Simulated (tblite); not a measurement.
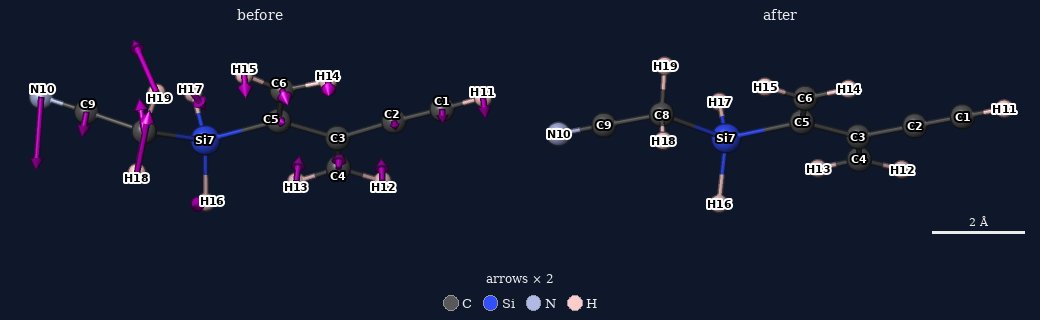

The structure of C₈H₉NSi before (left) and after (right) a relaxation, at one scale. The purple arrows give the displacements, magnified 2 times.

A ball-and-stick model, seen from a free direction.

The calculation used tblite, GFN2-xTB geometry optimisation, gas phase. 

### Describe what moved and what it gained.

The energy falls by 0.384 eV in 95 geometry steps. The largest move after the best rigid fit is that of N10, 0.82 Å. By element the largest moves are N 0.82 Å, H 0.79 Å, C 0.38 Å, Si 0.05 Å. Near-neighbour distances that change, for instance: C8–C9 1.486 → 1.426 Å, Si7–C8 1.859 → 1.918 Å, C5–Si7 1.835 → 1.893 Å, C2–C3 1.448 → 1.422 Å. Bond angles that change, for instance: C5–C6–H14 116.1° → 121.9°, C8–Si7–H16 112.1° → 107.7°, C3–C5–C6 116.2° → 119.9°. Among other motions, groups turn about Si7–C8 by about 25°.

Time and hardware: the GFN2-xTB geometry optimisation behind this (19 atoms in its input) took 1.5 s (wall time) on one thread of Arm Neoverse N1, with a peak memory of 0.18 GiB. The host was shared with other jobs.
